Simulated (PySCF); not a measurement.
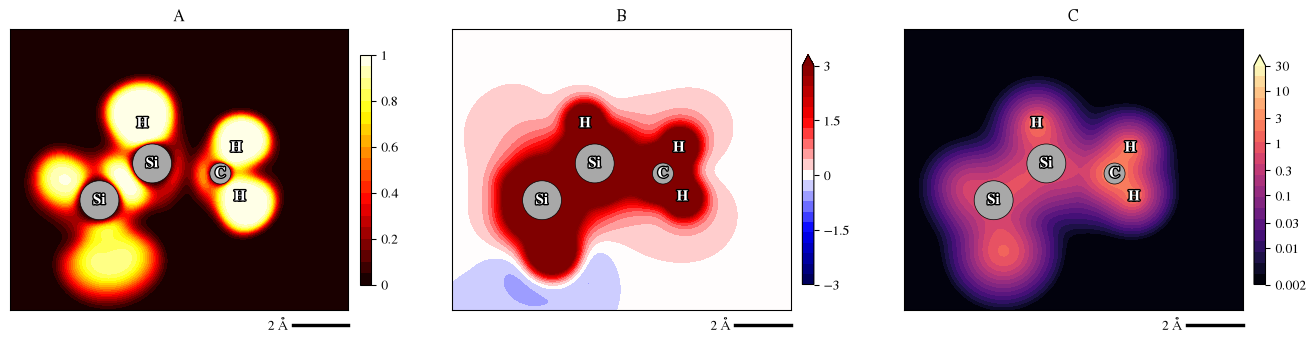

C₃H₁₁ClSi₃: 3 fields on the plane of atoms H12, C3 and H13, with unlabelled colour scales. Grey discs cover the atomic cores.

Geometry: GFN2-xTB.

The calculation used PySCF, PBE0/pcSseg-1, SCF density, gas phase, non-relativistic.

**The panels show electron density, electron localisation function and electrostatic potential in some order. Assign them.**

Panel A: electron localisation function. Panel B: electrostatic potential (strongly positive close to the atoms and fading to about zero outside). Panel C: electron density. From the grid: Si–Si (2.31 Å): the density is about 0.68 e/Å³ at the midpoint; the ELF peaks at about 1 between the atoms: a shared electron pair.

Time and hardware: the PBE0/pcSseg-1 NMR shielding run behind this (18 atoms in its input) took 81 s (wall time) on one thread of Arm Neoverse N1, with a peak memory of 0.9 GiB. The host was shared with other jobs.
